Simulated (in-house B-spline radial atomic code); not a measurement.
Mo²⁴⁺ (Z = 42), configuration [Ne] 3s2 3p6. All runs are linear response, scalar-relativistic (spin-free X2C), without spin-orbit coupling, computed with an in-house B-spline radial code. Wanted, and plotted below: the lowest ¹P (full response) and ³P (Tamm-Dancoff) excitations, 3p→3d, by B3LYP, BHandHLYP, OLYP, PBE, TDHF and exchange-only LDA.

The ¹P energy runs from 163.0 eV (TDHF) to 164.6 eV (PBE), the ³P energy from 121.0 eV (TDHF) to 123.1 eV (PBE). The gap between the two (full singlet less Tamm-Dancoff triplet) is smallest for PBE (41.5 eV) and largest for OLYP (41.9 eV).

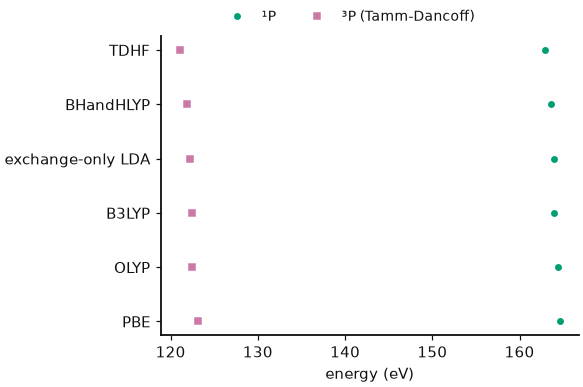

Cost: 6 timed runs behind this took 0.6 to 1 s of wall time each (median 0.75 s), on one thread of Arm Neoverse N1. The hosts were shared with other jobs, which can slow a run.
